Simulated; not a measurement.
**A two-dimensional sheet of ZnSe of the honeycomb type: a line through an energy map**

Aim: follow the energy of a two-dimensional sheet of ZnSe of the honeycomb type (2 atoms in the cell) along one coordinate, lattice constant a of the sheet (both vectors scaled alike), with the other held at buckling: height of Zn1 above Se2 = 0.571 Å.

Method: DFT PBE+D3(BJ), scalar-relativistic, plane waves, PAW.

29 further runs of the same task are left out: 29 set aside as unsound or not needed.

## (1) The starting structure

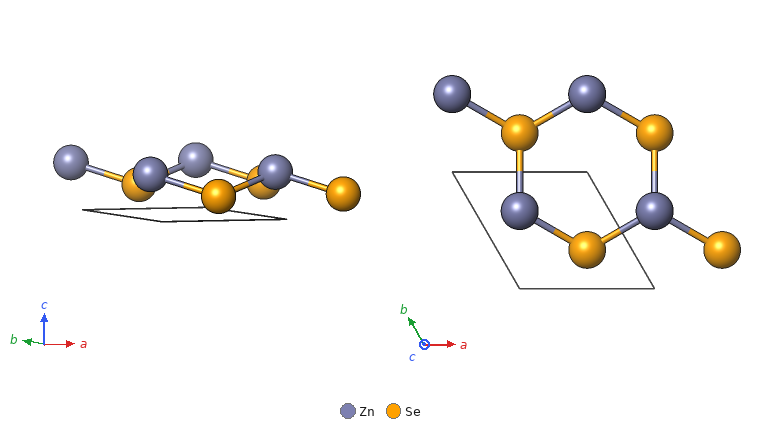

Start, viewed from the side (left, normal up) and from above (right); zinc blue, selenium orange; 2×2 surface cells, with atoms on the cell's edges repeated; the outline under the slab is one cell, and the vacuum is left out.

As a file:

```
Zn Se
1.0
     3.81100    0.00000    0.00000
    -1.90550    3.30042    0.00000
     0.00000    0.00000   28.00000
Zn Se
1 1
Direct
  0.33333 0.66667 0.51020
  0.66667 0.33333 0.48980
```

This is the geometry of the first run shown, built on a cell relaxed beforehand with the same method.

## (2) Plan of the line

Atoms count from 1 in the order of the input.

The lattice constant and the buckling of a sheet are varied, nothing relaxed.

The axes are (1) lattice constant a of the sheet (both vectors scaled alike): 8 values from 3.811 to 4.268 Å; (2) buckling: height of Zn1 above Se2: 8 values from 0.000 to 1.000 Å.

Nothing else is relaxed. Points are written as (first, second).

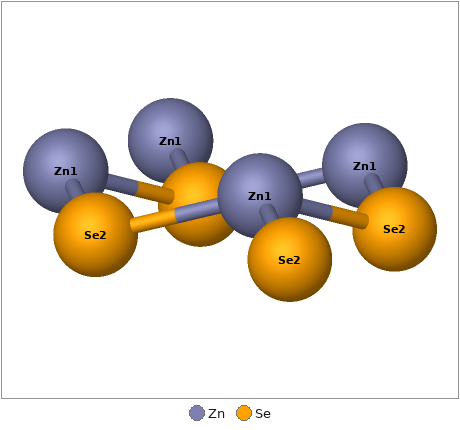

The geometry at (3.811 Å, 0.571 Å).

## (3) Point (3.811 Å, 0.571 Å)

The sheet is isolated along c: the input cuts the Coulomb interaction between periodic copies.

input.yaml reads:

```yaml
crystal:
  lattice:
    - [3.811, 0.0, 0.0]
    - [-1.9055, 3.3004228138, 0.0]
    - [0.0, 0.0, 28.0]
  atoms:
    - { symbol: Zn, position: [0.3333333333, 0.6666666667, 0.5101964286] }
    - { symbol: Se, position: [0.6666666667, 0.3333333333, 0.4898035714] }
  periodic: [true, true, false]
basis:
  ecutwfc: 420
kpoints:
  mp_grid: { grid: [9, 9, 1] }
hamiltonian:
  xc: pbe
  dispersion: d3bj
scf:
  occupations: { method: gaussian, width: 0.02 }
output:
  forces: true
  stress: true
  eigenvalues: true
```

Started as:

```bash
$ dft run input.yaml --threads 1 --pin off --max-ram 3072MiB --backend cpu --events-out ev --progress --plain --runs-dir out
```

The program printed (excerpt; [...] marks lines left out):

```text
Warning: RAYON_NUM_THREADS=1 ignored (pool sized by the plan → 1); use --threads N
[...]
Pseudopotentials: kind: paw
Pseudopotential: Zn, paw, valence charge 12, recommended cutoff 420 eV (normal), Zn.paw
Pseudopotential: Se, paw, valence charge 16, recommended cutoff 420 eV (normal), Se.paw
Functional definition: PBE
[...]
Crystal: 2 atoms, lattice volume = 352.182 Å³
Basis set: ecut = 420 eV, 6921 PW (Γ), exchange–correlation on 54×54×384 points (8 copies of the dense FFT grid, shifted against one another)
Bands: 18, of which v1, the nominal top of the filled ones, is band 14 counted from 1 (13 counted from 0)
Symmetry: 6 space group operations
Space group: P3m1 (ITA 156), of the structure as read, at distance tolerance 7.1e-5 Å
k-points: 12 of 81 (time reversal used)
[...]
SCF iter   1: F=—  HF=-8789.096945 eV  |F-HF|=—  |Δ(HF+E_count)|=         —  Δρ=7.43e-4  dr2=6.74e-3  ethr=1.77e-3  ⟨swp⟩=11.1  Hψ=1599  notcnv=0
[...]
SCF iter   8: F=-8789.097552 eV  HF=-8789.097552 eV  |F-HF|=3.74e-8  |Δ(HF+E_count)|=  8.64e-10  Δρ=3.75e-6  dr2=3.81e-8  ethr=3.57e-10  ⟨swp⟩=12.0  Hψ=1252  notcnv=0
[...]
SCF converged after 8 iterations
Free energy (F): -8789.097552 eV
[...]
E sigma→0 (E₀):  -8789.097552 eV
Fermi energy:    -3.927804 eV
[...]
--- Forces (eV/Å), atoms counted from 1 ---
  atom   1  Zn     0.00000000    -0.00000000     0.19901015
  atom   2  Se    -0.00000000     0.00000000    -0.19902653
[...]
--- 2D stress c σ (N/m, compression-positive) ---
        4.891794       0.000000       0.000000
        0.000000       4.891794       0.000000
        0.000000       0.000000       0.000000
  P = ½ c Tr σ = 4.8918 N/m
--- Band table (eV; the first three rows and the last of 12) ---
  k-point 0: bands = ["-51.8225", "-51.8225", "-51.7762", "-51.7762", "-51.7663", "-18.3067", "-12.0451", "-12.0451", "-11.5389", "-11.5094", "-11.5094", "-7.7787", "-5.0750", "-5.0750", "-2.7807", "-1.1515 (-1.1521°)", "-0.2765", "0.2448"]
[...]
  ° read free of the cell's end (the report's vacuum.weakly_bound_levels)
```

It took 8.7 s on 1 thread of Arm Neoverse V1, shared host; peak memory 0.45 GiB.

This gives gap on the mesh 2.29 eV; ionisation potential 4.46 eV (top face), 5.69 eV (bottom face); electron affinity 2.17 eV (top face), 3.39 eV (bottom face).

## (4) Changing settings: xc_grid 4, mp_grid.grid [7, 7, 1], occupations.width 0.001

Edit input.yaml of step 3 so:

```diff
@@ -11,4 +11,5 @@
   ecutwfc: 420
+  xc_grid: 4
 kpoints:
-  mp_grid: { grid: [9, 9, 1] }
+  mp_grid: { grid: [7, 7, 1] }
 hamiltonian:
@@ -17,6 +18,6 @@
 scf:
-  occupations: { method: gaussian, width: 0.02 }
+  occupations: { method: gaussian, width: 0.001 }
 output:
   forces: true
+  eigenvalues: true
   stress: true
-  eigenvalues: true
```

Started as:

```bash
$ dft run input.yaml --threads 1 --pin off --max-ram 3072MiB --backend cpu --events-out ev --progress --plain --runs-dir out
```

The program printed (excerpt; [...] marks lines left out):

```text
Warning: RAYON_NUM_THREADS=1 ignored (pool sized by the plan → 1); use --threads N
[...]
[... 4 set-up lines as earlier in the session ...]
[...]
Crystal: 2 atoms, lattice volume = 352.182 Å³
Basis set: ecut = 420 eV, 6921 PW (Γ), exchange–correlation on 108×108×768 points (64 copies of the dense FFT grid, shifted against one another)
Bands: 18, of which v1, the nominal top of the filled ones, is band 14 counted from 1 (13 counted from 0)
[... 2 set-up lines as earlier in the session ...]
k-points: 8 of 49 (time reversal used)
[...]
SCF iter   1: F=—  HF=-8789.095405 eV  |F-HF|=—  |Δ(HF+E_count)|=         —  Δρ=7.11e-4  dr2=6.35e-3  ethr=1.77e-3  ⟨swp⟩=10.4  Hψ=1029  notcnv=0
[...]
SCF iter   8: F=-8789.095913 eV  HF=-8789.095913 eV  |F-HF|=5.22e-8  |Δ(HF+E_count)|=   7.22e-8  Δρ=4.47e-6  dr2=5.25e-8  ethr=3.57e-10  ⟨swp⟩=10.0  Hψ=807  notcnv=0
[...]
SCF converged after 8 iterations
Free energy (F): -8789.095913 eV
[...]
E sigma→0 (E₀):  -8789.095913 eV
Fermi energy:    -3.926706 eV
[...]
--- Forces (eV/Å), atoms counted from 1 ---
  atom   1  Zn     0.00000000    -0.00000000     0.19969250
  atom   2  Se    -0.00000000     0.00000000    -0.19968810
[...]
--- 2D stress c σ (N/m, compression-positive) ---
        4.895112       0.000000       0.000000
        0.000000       4.895112       0.000000
        0.000000       0.000000       0.000000
  P = ½ c Tr σ = 4.8951 N/m
--- Band table (eV; the first three rows and the last of 8) ---
  k-point 0: bands = ["-51.8196", "-51.8196", "-51.7737", "-51.7737", "-51.7639", "-18.3051", "-12.0442", "-12.0442", "-11.5384", "-11.5088", "-11.5088", "-7.7777", "-5.0735", "-5.0735", "-2.7799", "-1.1509 (-1.1515°)", "-0.2765", "0.2447"]
[...]
  ° read free of the cell's end (the report's vacuum.weakly_bound_levels)
```

Run time: 8.3 s. Hardware: 1 thread of Arm Neoverse V1, shared host; peak memory 0.75 GiB.

```csv
run,ending,energy change,gap (eV),force (eV/Å),cycles,time
step 3,converged,0,2.29,0.20,8,8.7 s
variant,converged,+0.8 meV/atom (σ→0),2.29,0.20,8,8.3 s
```

Changing the numerical grids, k-point mesh and smearing moves the energy by +0.8 meV/atom (σ→0 values). More than one kind of setting changed, and this run alone doesn't tell their shares apart.

## (5) Grid point (3.876 Å, 0.571 Å)

Edit input.yaml of step 3 so:

```diff
@@ -2,4 +2,4 @@
   lattice:
-    - [3.811, 0.0, 0.0]
-    - [-1.9055, 3.3004228138, 0.0]
+    - [3.876, 0.0, 0.0]
+    - [-1.938, 3.3567144651, 0.0]
     - [0.0, 0.0, 28.0]
```

Started as:

```bash
$ dft run input.yaml --threads 1 --pin off --max-ram 3072MiB --backend cpu --events-out ev --progress --plain --runs-dir out
```

The program printed (excerpt; [...] marks lines left out):

```text
[...]
SCF converged after 8 iterations
Free energy (F): -8789.202936 eV
[...]
E sigma→0 (E₀):  -8789.202936 eV
Fermi energy:    -4.115746 eV
[...]
--- Forces (eV/Å), atoms counted from 1 ---
  atom   1  Zn     0.00000000    -0.00000000    -0.01425251
  atom   2  Se     0.00000000     0.00000000     0.01424283
[...]
--- 2D stress c σ (N/m, compression-positive) ---
        2.975430       0.000000       0.000000
        0.000000       2.975430       0.000000
        0.000000       0.000000       0.000000
  P = ½ c Tr σ = 2.9754 N/m
--- Band table (eV; the first three rows and the last of 12) ---
  k-point 0: bands = ["-51.8568", "-51.8568", "-51.8069", "-51.8069", "-51.7951", "-18.1508", "-11.9765", "-11.9765", "-11.5243", "-11.5008", "-11.5008", "-7.6913", "-5.2286", "-5.2286", "-3.0030", "-1.2443 (-1.2446°)", "-0.2831", "0.2410"]
[...]
  ° read free of the cell's end (the report's vacuum.weakly_bound_levels)
```

Run time: 8.8 s. Hardware: 1 thread of Arm Neoverse V1, shared host; peak memory 0.46 GiB.

From the log: gap on the mesh 2.23 eV; ionisation potential 4.62 eV (top face), 5.84 eV (bottom face); electron affinity 2.39 eV (top face), 3.61 eV (bottom face).

## (6) Grid point (3.941 Å, 0.571 Å)

Edit input.yaml of step 5 so:

```diff
@@ -2,4 +2,4 @@
   lattice:
-    - [3.876, 0.0, 0.0]
-    - [-1.938, 3.3567144651, 0.0]
+    - [3.941, 0.0, 0.0]
+    - [-1.9705, 3.4130061163, 0.0]
     - [0.0, 0.0, 28.0]
```

Started as:

```bash
$ dft run input.yaml --threads 1 --pin off --max-ram 3072MiB --backend cpu --events-out ev --progress --plain --runs-dir out
```

The program printed:

```text
Warning: RAYON_NUM_THREADS=1 ignored (pool sized by the plan → 1); use --threads N
Engine: dft, aarch64-unknown-linux-gnu
[... 4 set-up lines as earlier in the session ...]
  parameter kappa = 0.804
  parameter beta = 0.06672455060314922
  exchange = pbe_x(kappa = kappa, mu = beta*pi^2/3)
  correlation = pbe_c(beta = beta)
Crystal: 2 atoms, lattice volume = 376.618 Å³
Basis set: ecut = 420 eV, 7473 PW (Γ), exchange–correlation on 54×54×384 points (8 copies of the dense FFT grid, shifted against one another)
Bands: 18, of which v1, the nominal top of the filled ones, is band 14 counted from 1 (13 counted from 0)
[... 1 set-up line as earlier in the session ...]
Space group: P3m1 (ITA 156), of the structure as read, at distance tolerance 7.2e-5 Å
k-points: 12 of 81 (time reversal used)
Non-local potential: Zn, projectors of the file, l = 0: 2, l = 1: 2, l = 2: 3, l = 3: 1
Non-local potential: Se, projectors of the file, l = 0: 2, l = 1: 2, l = 2: 3, l = 3: 1
PAW form: soft (Blöchl's): semilocal exchange-correlation on the pseudo side does not see the compensation charge
PAW one-centre angular grid: Zn, 590 points (default); XC on 64 Gauss nodes
PAW one-centre angular grid: Se, 590 points (default); XC on 64 Gauss nodes
Initial density: superposition of atomic densities (neutral atoms: chi_scale 0, normalization atom), corrected by the library's trained network
Initial wavefunctions: pseudopotential atomic-orbital guess
Functional: x = pbe(κ = 0.804, μ = 0.2195149727645171), c = pbe(β = 0.06672455060314922)
SCF iter   1: F=—  HF=-8789.262297 eV  |F-HF|=—  |Δ(HF+E_count)|=         —  Δρ=8.32e-4  dr2=7.91e-3  ethr=1.77e-3  ⟨swp⟩=10.8  Hψ=1564  notcnv=0
preconditioner: auto → none  [insulator: Δε(μ)=2.097 eV  Ē_g=10.708 eV  σ=0.020 eV  W_gap=1.00  n_scr=14 (ndim 8)  ℏωp=8.1 eV  f_vac=0.834  D(μ)=0.00/eV (n_scr^D=0)  ε∞_Penn≈1.6]
SCF iter   2: F=—  HF=-8789.263050 eV  |F-HF|=—  |Δ(HF+E_count)|=   7.54e-4  Δρ=6.28e-4  dr2=7.33e-3  ethr=2.82e-5  ⟨swp⟩=4.7  Hψ=622  notcnv=0
SCF iter   3: F=—  HF=-8789.261632 eV  |F-HF|=—  |Δ(HF+E_count)|=   1.42e-3  Δρ=2.80e-4  dr2=4.03e-4  ethr=2.62e-5  ⟨swp⟩=3.0  Hψ=310  notcnv=0
SCF iter   4: F=—  HF=-8789.262055 eV  |F-HF|=—  |Δ(HF+E_count)|=   4.22e-4  Δρ=2.37e-4  dr2=1.18e-4  ethr=1.44e-6  ⟨swp⟩=3.3  Hψ=440  notcnv=0
SCF iter   5: F=—  HF=-8789.262012 eV  |F-HF|=—  |Δ(HF+E_count)|=   4.29e-5  Δρ=9.09e-5  dr2=2.10e-5  ethr=4.22e-7  ⟨swp⟩=2.0  Hψ=319  notcnv=0
SCF iter   6: F=—  HF=-8789.262025 eV  |F-HF|=—  |Δ(HF+E_count)|=   1.34e-5  Δρ=3.25e-5  dr2=2.70e-6  ethr=7.52e-8  ⟨swp⟩=2.8  Hψ=406  notcnv=0
SCF iter   7: F=-8789.262028 eV  HF=-8789.262028 eV  |F-HF|=6.45e-8  |Δ(HF+E_count)|=   2.50e-6  Δρ=4.90e-6  dr2=7.76e-8  ethr=3.57e-10  ⟨swp⟩=9.3  Hψ=1564  notcnv=0
SCF 1 converged in 7 iterations: F = -8789.262028 eV  dr2 = 7.76e-8
SCF converged after 7 iterations
Free energy (F): -8789.262028 eV
Harris-Foulkes:  -8789.262028 eV  (|F-HF|=6.45e-8)
Internal energy: -8789.262028 eV  (E = F + TS)
E sigma→0 (E₀):  -8789.262028 eV
Fermi energy:    -4.302155 eV
--- Per-component energies (eV) ---
  E_band       = -714.049264
  E_kinetic    = 249.670208
  E_local      = -37761.421206  (includes V_loc(G=0)·N_el)
  E_nonlocal   = 17.686075
  E_hartree    = 18553.106866
  E_xc         = -241.136229
  E_vxc        = -149.649866  (∫ρ·V_xc dr)
  E_paw        = -3738.410468  (= ΣΔE_a)
  E_vpaw       = -176.521538  (= ΣTr[D̂ρ^β])
  E_aug_tail   = -0.000974  (compensation charges beyond the density's cutoff)
  E_ewald      = 14131.534804
  E_disp       = -0.291103  (pairwise vdW)
  E_smearing   = -0.000000  (= −TS)
  E_closure    = -0.000000  (closes the sum)
  Σ components = -8789.262028   (vs F -8789.262028, Δ=0.00e0)
--- Forces (eV/Å), atoms counted from 1 ---
  atom   1  Zn     0.00000000    -0.00000000    -0.18688438
  atom   2  Se     0.00000000     0.00000000     0.18685449
  max |Σ_I F_I| component: 2.99e-5 eV/Å
--- 2D stress c σ (N/m, compression-positive) ---
        1.380439      -0.000000       0.000000
        0.000000       1.380439       0.000000
        0.000000       0.000000       0.000000
  P = ½ c Tr σ = 1.3804 N/m
--- Band table (eV; the first three rows and the last of 12) ---
  k-point 0: bands = ["-51.8900", "-51.8900", "-51.8362", "-51.8362", "-51.8227", "-18.0063", "-11.9194", "-11.9194", "-11.5189", "-11.4995", "-11.4995", "-7.6086", "-5.3662", "-5.3662", "-3.2383", "-1.3105 (-1.3107°)", "-0.2805", "0.2311"]
  k-point 1: bands = ["-51.8900", "-51.8900", "-51.8363", "-51.8362", "-51.8226", "-17.9368", "-11.9183", "-11.8958", "-11.5350", "-11.4993", "-11.4822", "-7.5434", "-6.1975", "-5.5703", "-2.6436", "-1.0310 (-1.0314°)", "-0.1169", "0.3573"]
  k-point 2: bands = ["-51.8900", "-51.8899", "-51.8363", "-51.8363", "-51.8226", "-17.7513", "-11.8996", "-11.8353", "-11.5597", "-11.4967", "-11.4498", "-7.9220", "-6.9081", "-6.0281", "-2.1200", "-0.7240 (-0.7241°)", "0.2142", "0.6298"]
  k-point 11: bands = ["-51.8899", "-51.8898", "-51.8363", "-51.8363", "-51.8224", "-17.2449", "-11.7072", "-11.6708", "-11.5783", "-11.5170", "-11.1591", "-9.7858", "-8.3483", "-5.9513", "-2.0085", "0.8594", "1.9587", "2.2264"]
  ° read free of the cell's end (the report's vacuum.weakly_bound_levels)
```

It took 9 s on 1 thread of Arm Neoverse V1, shared host; peak memory 0.46 GiB.

From the log: gap on the mesh 2.13 eV; ionisation potential 4.76 eV (top face), 5.97 eV (bottom face); electron affinity 2.64 eV (top face), 3.84 eV (bottom face).

## (7) The run at (4.007 Å, 0.571 Å)

Edit input.yaml of step 6 so:

```diff
@@ -2,4 +2,4 @@
   lattice:
-    - [3.941, 0.0, 0.0]
-    - [-1.9705, 3.4130061163, 0.0]
+    - [4.007, 0.0, 0.0]
+    - [-2.0035, 3.470163793, 0.0]
     - [0.0, 0.0, 28.0]
```

Started as:

```bash
$ dft run input.yaml --threads 1 --pin off --max-ram 3072MiB --backend cpu --events-out ev --progress --plain --runs-dir out
```

The program printed (excerpt; [...] marks lines left out):

```text
[...]
SCF converged after 7 iterations
Free energy (F): -8789.281514 eV
[...]
E sigma→0 (E₀):  -8789.281514 eV
Fermi energy:    -4.483826 eV
[...]
--- Forces (eV/Å), atoms counted from 1 ---
  atom   1  Zn    -0.00000000     0.00000000    -0.32712153
  atom   2  Se     0.00000000    -0.00000000     0.32711379
[...]
--- 2D stress c σ (N/m, compression-positive) ---
        0.040776      -0.000000       0.000000
       -0.000000       0.040776       0.000000
        0.000000       0.000000       0.000000
  P = ½ c Tr σ = 0.0408 N/m
--- Band table (eV; the first three rows and the last of 12) ---
  k-point 0: bands = ["-51.9199", "-51.9199", "-51.8620", "-51.8620", "-51.8466", "-17.8691", "-11.8709", "-11.8709", "-11.5202", "-11.5033", "-11.5033", "-7.5286", "-5.4895", "-5.4895", "-3.4783", "-1.3551 (-1.3553°)", "-0.2770", "0.2274"]
[...]
  ° read free of the cell's end (the report's vacuum.weakly_bound_levels)
```

Run time: 9.2 s. Hardware: 1 thread of Arm Neoverse V1, shared host; peak memory 0.46 GiB.

This gives gap on the mesh 2.01 eV; ionisation potential 4.90 eV (top face), 6.08 eV (bottom face); electron affinity 2.88 eV (top face), 4.07 eV (bottom face).

(Continued in part 2 of 2.)
